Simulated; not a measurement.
C4H8O (SMILES C1CCOC1)

The calculation's input:

```
crystal:
  periodic: [false, false, false]
  atoms:
    - {symbol: C, position_ang: [-0.780819, 0.638463, 0.345253]}
    - {symbol: C, position_ang: [-0.184421, -0.686833, 0.802155]}
    - {symbol: C, position_ang: [0.534467, -1.141432, -0.457587]}
    - {symbol: O, position_ang: [0.963478, 0.039383, -1.118826]}
    - {symbol: C, position_ang: [0.325124, 1.173635, -0.550633]}
    - {symbol: H, position_ang: [-1.024520, 1.314837, 1.165768]}
    - {symbol: H, position_ang: [-1.691584, 0.463970, -0.234649]}
    - {symbol: H, position_ang: [-0.928794, -1.405720, 1.147500]}
    - {symbol: H, position_ang: [0.532023, -0.521467, 1.611860]}
    - {symbol: H, position_ang: [1.407327, -1.767493, -0.253723]}
    - {symbol: H, position_ang: [-0.142838, -1.703629, -1.114818]}
    - {symbol: H, position_ang: [-0.046467, 1.811136, -1.357609]}
    - {symbol: H, position_ang: [1.057322, 1.750548, 0.030109]}
basis:
  gaussian: {orbitals: def2-TZVPP}
hamiltonian: {xc: pbe0, dispersion: d4}
output: {orbitals: {seedname: orbitals}}
```

Launched as:

```sh
dft run in.yaml --threads 4 --pin off --events-out ev --progress --plain --max-ram 10444MiB
```

Geometry: PBE0-D4/def2-TZVP.

All numbers below come from an electronic-structure code, RKS PBE0-D4/def2-TZVPP.

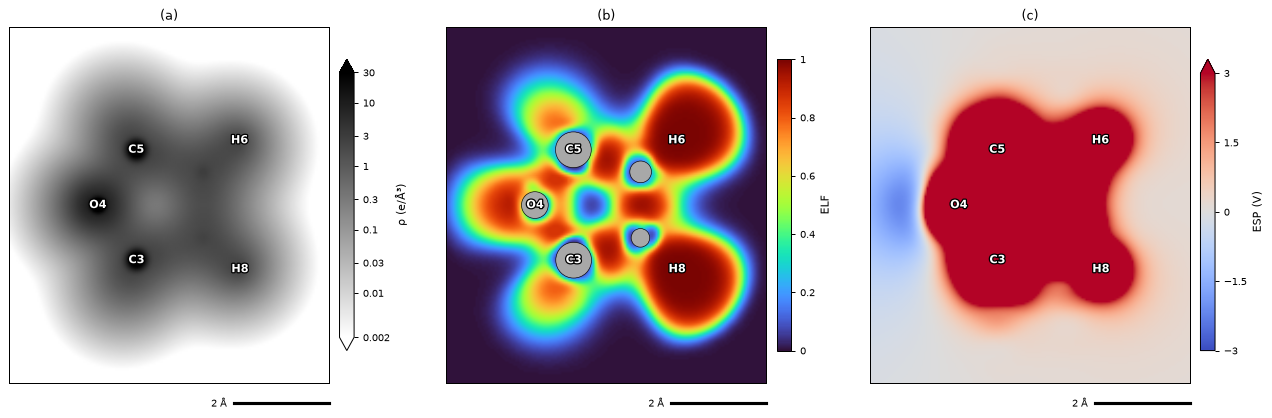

Figure 1. (a) total electron density; (b) ELF; (c) molecular electrostatic potential on the plane of atoms C3, O4 and C5. Grey discs cover the atomic cores in the ELF map.

**Describe what can be read from this map.**

- The plane passes through C, O and H nuclei.
- C–O (1.42 Å): ρ at the midpoint is about 2 e/Å³, with its minimum of 1.8 e/Å³ about 0.5 Å from C; the ELF peaks at about 0.85 between the atoms; a polar covalent bond.
- The ELF also peaks beside O4, away from the bonds: lone-pair regions.
- In this plane, outside the dense part of the molecule, the potential is most negative (−2.2 V) near O4.

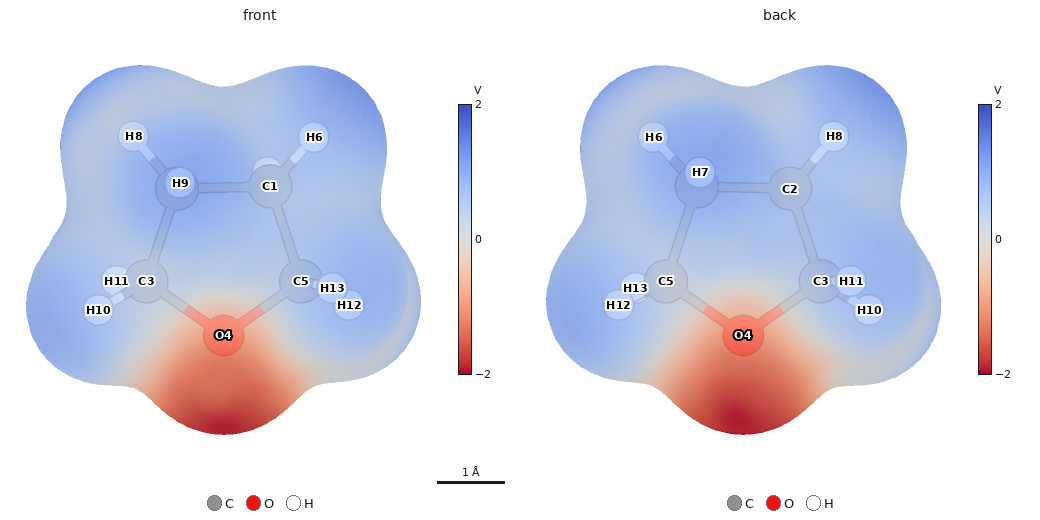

Figure 2. The electrostatic potential painted on the density surface at 0.004 e/bohr³, seen from the front and from behind; red is negative and blue positive.

**Describe the electrostatic potential map.**

The most negative region (about −1.9 V) lies over O4, the most positive (about +1.2 V) over H6 and H8. O4 is a likely acceptor of a hydrogen bond.

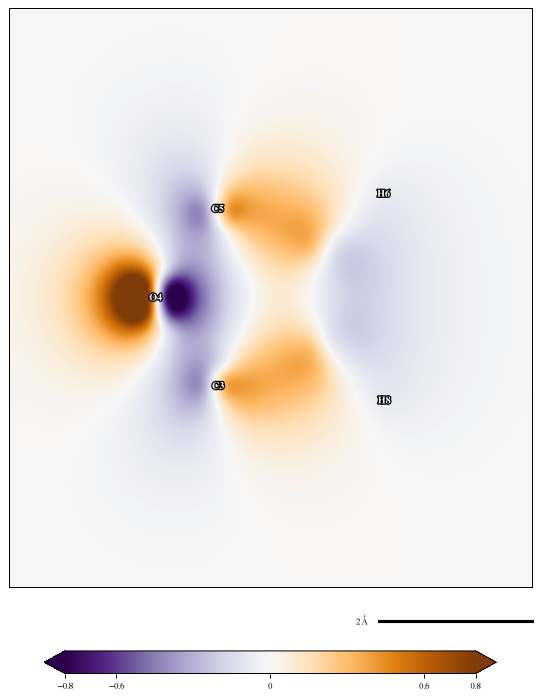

Figure 3. The HOMO−1 on the plane of atoms C3, O4 and C5 (values in Å⁻³ᐟ²; the overall sign is arbitrary).

**Describe this orbital and give its energy.**

It lies mainly on O4 (about 45 %), C3 (about 10 %), C5 (about 10 %), C2 (about 10 %) and C1 (about 10 %). Its energy is −8.96 eV.

Cost: the PBE0-D4/def2-TZVPP single point behind this (13 atoms in its input) took 2.7 s (wall time) on 4 threads of Arm Neoverse V1. The host was shared with other jobs. The program was a development build.
